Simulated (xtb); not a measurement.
**Energy and gradient calculation of C2H7BSi**

- system: C2H7BSi, SMILES [SiH3]C1BC1
- method: GFN2-xTB (xtb 6.7.1)

The geometry was optimised with GFN2-xTB.

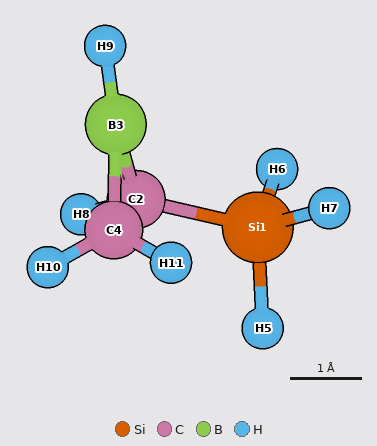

**Figure 1.** The structure (ball-and-stick view, seen at a tilt; atoms are numbered from 1 in the order of the input). Bond lengths as drawn: B–C 1.53 Å, B–H 1.15 Å, C–C 1.54 Å, C–H 1.08 to 1.09 Å, C–Si 1.88 Å and H–Si 1.47 Å.

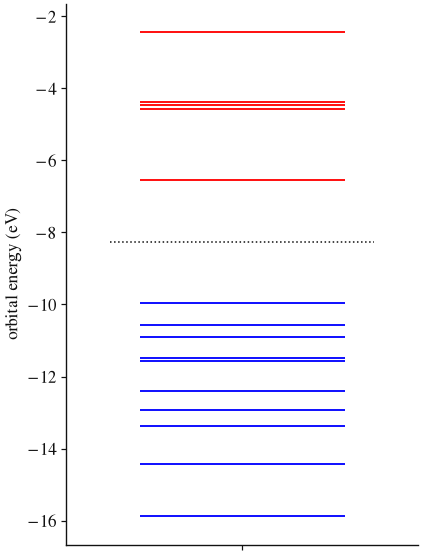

**Figure 2.** Orbital energies near the frontier; the dotted line parts filled from empty levels, and levels within 0.02 eV of each other stand side by side. Highest filled −9.96 eV, lowest empty −6.54 eV, 3.42 eV apart.

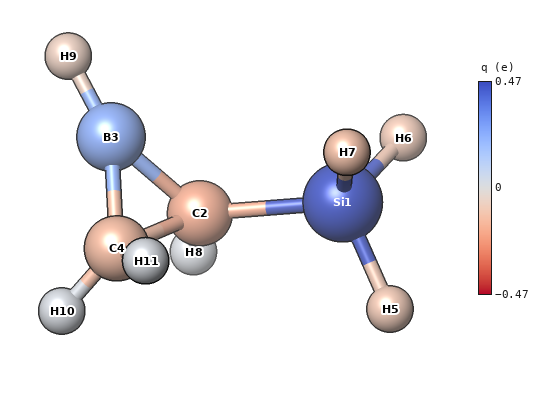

**Figure 3.** Mulliken charges, as the colour of each atom (ball-and-stick view, seen at a tilt; atoms are numbered from 1 in the order of the input). By element: Si +0.45, C −0.20 to −0.14, B +0.24 and H −0.11 to +0.02 e.

The input that produced these results follows, with the program's output.

Input (start.xyz):
```
11
C2H7BSi
Si    -0.91633     1.07869    -0.69960
C     -0.34653    -0.41271     0.29772
B      0.74479    -0.37151     1.36702
C      1.05325    -0.97972    -0.00482
H     -1.33702     0.64208    -2.03752
H     -2.04162     1.72968    -0.02156
H      0.19238     2.02914    -0.84107
H     -1.13543    -1.15099     0.40344
H      1.06899    -0.12151     2.44642
H      1.14103    -2.05010    -0.14615
H      1.64199    -0.45007    -0.74328
```

Launched with:
```bash
xtb --json --gfn 2 --grad -- start.xyz > run.log
```

Output:
```
* xtb version 6.7.1
   ID    Z sym.   atoms
    1   14 Si     1
    2    6 C      2, 4
    3    5 B      3
    4    1 H      5-11

           -------------------------------------------------
          |                Calculation Setup                |
           -------------------------------------------------

          program call               : xtb --json --gfn 2 --grad -- start.xyz
          coordinate file            : start.xyz
          omp threads                :                     1

           -------------------------------------------------
          |                 G F N 2 - x T B                 |
           -------------------------------------------------

      * Hamiltonian:
        H0-scaling (s, p, d)           1.850000    2.230000    2.230000
        zeta-weighting                 0.500000
      * Dispersion:
        s8                             2.700000
        a1                             0.520000
        a2                             5.000000
        s9                             5.000000
      * Repulsion:
        kExp                           1.500000    1.000000
        rExp                           1.000000
      * Coulomb:
        alpha                          2.000000
        third order                    shell-resolved
        anisotropic                    true
        a3                             3.000000
        a5                             4.000000
        cn-shift                       1.200000
        cn-exp                         4.000000
        max-rad                        5.000000

          ...................................................
          :                      SETUP                      :
          :.................................................:
          :  # basis functions                  29          :
          :  # atomic orbitals                  28          :
          :  # shells                           16          :
          :  # electrons                        22          :
          :  max. iterations                   250          :
          :  Hamiltonian                  GFN2-xTB          :
          :  restarted?                      false          :
          :  GBSA solvation                  false          :
          :  PC potential                    false          :
          :  electronic temp.          300.0000000     K    :
          :  accuracy                    1.0000000          :
          :  -> integral cutoff          0.2500000E+02      :
          :  -> integral neglect         0.1000000E-07      :
          :  -> SCF convergence          0.1000000E-05 Eh   :
          :  -> wf. convergence          0.1000000E-03 e    :
          :  Broyden damping             0.4000000          :
          :  net charge                          0          :
          :  unpaired electrons                  0          :
          ...................................................

 iter      E             dE          RMSdq      gap      omega  full diag
   1    -10.6310936 -0.106311E+02  0.798E+00    4.70       0.0  T
   2    -10.8303486 -0.199255E+00  0.600E+00    2.33       1.0  T
   3    -10.8656949 -0.353463E-01  0.307E+00    3.84       1.0  T
   4    -10.8828119 -0.171170E-01  0.164E+00    3.04       1.0  T
   5    -10.8996223 -0.168104E-01  0.503E-01    3.38       1.0  T
   6    -10.8999706 -0.348300E-03  0.278E-01    3.43       1.0  T
   7    -10.9000068 -0.361982E-04  0.141E-01    3.41       1.0  T
   8    -10.9000175 -0.107204E-04  0.696E-02    3.43       1.0  T
   9    -10.9000299 -0.123611E-04  0.161E-02    3.43       1.9  T
  10    -10.9000304 -0.543349E-06  0.720E-03    3.42       4.2  T
  11    -10.9000304  0.269606E-07  0.308E-03    3.43       9.8  T
  12    -10.9000305 -0.133511E-06  0.790E-04    3.43      38.2  T
  13    -10.9000305 -0.761704E-08  0.128E-04    3.43     236.5  T

   *** convergence criteria satisfied after 13 iterations ***

         #    Occupation            Energy/Eh            Energy/eV
      -------------------------------------------------------------
         1        2.0000           -0.7115421             -19.3620
       ...           ...                  ...                  ...
         5        2.0000           -0.4750292             -12.9262
         6        2.0000           -0.4559491             -12.4070
         7        2.0000           -0.4255999             -11.5812
         8        2.0000           -0.4220176             -11.4837
         9        2.0000           -0.4006985             -10.9036
        10        2.0000           -0.3883299             -10.5670
        11        2.0000           -0.3661576              -9.9637 (HOMO)
        12                         -0.2402726              -6.5382 (LUMO)
        13                         -0.1681334              -4.5751
        14                         -0.1641863              -4.4677
        15                         -0.1607817              -4.3751
        16                         -0.0898873              -2.4460
       ...                                ...                  ...
        28                          0.7205030              19.6059
      -------------------------------------------------------------
                  HL-Gap            0.1258850 Eh            3.4255 eV
             Fermi-level           -0.3032151 Eh           -8.2509 eV

 SCC (total)                   0 d,  0 h,  0 min,  0.005 sec
 SCC setup                      ...        0 min,  0.000 sec (  1.418%)
 Dispersion                     ...        0 min,  0.000 sec (  0.887%)
 classical contributions        ...        0 min,  0.000 sec (  0.295%)
 integral evaluation            ...        0 min,  0.001 sec ( 13.573%)
 iterations                     ...        0 min,  0.003 sec ( 54.568%)
 molecular gradient             ...        0 min,  0.001 sec ( 27.730%)
 printout                       ...        0 min,  0.000 sec (  1.358%)

         :::::::::::::::::::::::::::::::::::::::::::::::::::::
         ::                     SUMMARY                     ::
         :::::::::::::::::::::::::::::::::::::::::::::::::::::
         :: total energy             -10.747516244888 Eh    ::
         :: gradient norm              0.000640154499 Eh/a0 ::
         :: HOMO-LUMO gap              3.425504719430 eV    ::
         ::.................................................::
         :: SCC energy               -10.900025446604 Eh    ::
         :: -> isotropic ES            0.033286537624 Eh    ::
         :: -> anisotropic ES          0.005205217532 Eh    ::
         :: -> anisotropic XC          0.005444338645 Eh    ::
         :: -> dispersion             -0.005861318211 Eh    ::
         :: repulsion energy           0.152509201716 Eh    ::
         :: add. restraining           0.000000000000 Eh    ::
         :: total charge               0.000000000000 e     ::
         :::::::::::::::::::::::::::::::::::::::::::::::::::::

           -------------------------------------------------
          |                Property Printout                |
           -------------------------------------------------

    * Orbital Energies and Occupations

         #    Occupation            Energy/Eh            Energy/eV
      -------------------------------------------------------------
         1        2.0000           -0.7115421             -19.3620
         2        2.0000           -0.5836073             -15.8808
         3        2.0000           -0.5301979             -14.4274
         4        2.0000           -0.4919398             -13.3864
         5        2.0000           -0.4750292             -12.9262
         6        2.0000           -0.4559491             -12.4070
         7        2.0000           -0.4255999             -11.5812
         8        2.0000           -0.4220176             -11.4837
         9        2.0000           -0.4006985             -10.9036
        10        2.0000           -0.3883299             -10.5670
        11        2.0000           -0.3661576              -9.9637 (HOMO)
        12                         -0.2402726              -6.5382 (LUMO)
        13                         -0.1681334              -4.5751
        14                         -0.1641863              -4.4677
        15                         -0.1607817              -4.3751
        16                         -0.0898873              -2.4460
        17                         -0.0638464              -1.7373
        18                          0.0268702               0.7312
        19                          0.1531394               4.1671
        20                          0.1793217               4.8796
        21                          0.2282119               6.2100
        22                          0.2771875               7.5427
       ...                                ...                  ...
        28                          0.7205030              19.6059
      -------------------------------------------------------------
                  HL-Gap            0.1258850 Eh            3.4255 eV
             Fermi-level           -0.3032151 Eh           -8.2509 eV

     #   Z          covCN         q      C6AA      α(0)
     1  14 Si       3.639     0.449    98.885    19.071
     2   6 C        3.679    -0.196    24.618     7.107
     3   5 B        2.754     0.237    17.805     7.061
     4   6 C        3.734    -0.143    23.344     6.895
     5   1 H        0.917    -0.103     5.676     3.726
     6   1 H        0.918    -0.112     6.014     3.836
     7   1 H        0.917    -0.115     6.116     3.868
     8   1 H        0.925     0.019     2.751     2.594
     9   1 H        0.944    -0.076     4.773     3.415
    10   1 H        0.925     0.022     2.708     2.573
    11   1 H        0.925     0.018     2.759     2.597

 Mol. C6AA /au·bohr⁶  :       1457.010268
 Mol. C8AA /au·bohr⁸  :      44956.235475
 Mol. α(0) /au        :         62.744644

Wiberg/Mayer (AO) data.
largest (>0.10) Wiberg bond orders for each atom

 ---------------------------------------------------------------------------
     #   Z sym  total        # sym  WBO       # sym  WBO       # sym  WBO
 ---------------------------------------------------------------------------
     1  14 Si   3.658 --     7 H    0.895     5 H    0.893     2 C    0.891
                             6 H    0.891
     2   6 C    3.926 --     3 B    1.033     4 C    0.960     8 H    0.955
                             1 Si   0.891
     3   5 B    3.157 --     2 C    1.033     4 C    1.016     9 H    0.975
     4   6 C    3.934 --     3 B    1.016    11 H    0.968    10 H    0.964
                             2 C    0.960
     5   1 H    0.989 --     1 Si   0.893
     6   1 H    0.987 --     1 Si   0.891
     7   1 H    0.987 --     1 Si   0.895
     8   1 H    1.000 --     2 C    0.955
     9   1 H    0.994 --     3 B    0.975
    10   1 H    1.000 --     4 C    0.964
    11   1 H    1.000 --     4 C    0.968
 ---------------------------------------------------------------------------

Topologies differ in total number of bonds
Writing topology from bond orders to xtbtopo.mol

molecular dipole:
                 x           y           z       tot (Debye)
 q only:       -0.037       0.110       0.127
   full:        0.016      -0.129       0.033       0.341
molecular quadrupole (traceless):
                xx          xy          yy          xz          yz          zz
 q only:        0.040       0.106      -0.140       0.271      -0.398       0.100
  q+dip:       -0.506       1.491       0.029      -0.482       0.766       0.477
   full:       -0.691       1.480       1.443      -0.652      -0.430      -0.752

           -------------------------------------------------
          | TOTAL ENERGY              -10.747516244888 Eh   |
          | GRADIENT NORM               0.000640154499 Eh/α |
          | HOMO-LUMO GAP               3.425504719430 eV   |
           -------------------------------------------------

------------------------------------------------------------------------
------------------------------------------------------------------------
 total:
 *  cpu-time:     0 d,  0 h,  0 min,  0.012 sec
 * ratio c/w:     1.000 speedup
 SCF:
 *  cpu-time:     0 d,  0 h,  0 min,  0.005 sec
 * ratio c/w:     1.000 speedup
```

Standard error:
```
normal termination of xtb
```

Key numbers:

- outcome: converged
- electrons treated: 22
- total energy: −10.747516 hartree
- dispersion energy: −0.005861 hartree
- basis functions: 29
- largest force: 0.016 eV/Å
- HOMO: −9.96 eV
- LUMO: −6.54 eV
- dipole moment: 0.34 D
- hardware: 1 thread of Intel Xeon (Sapphire Rapids), 64 GiB of memory available, shared host
- peak memory: 0.067 GiB
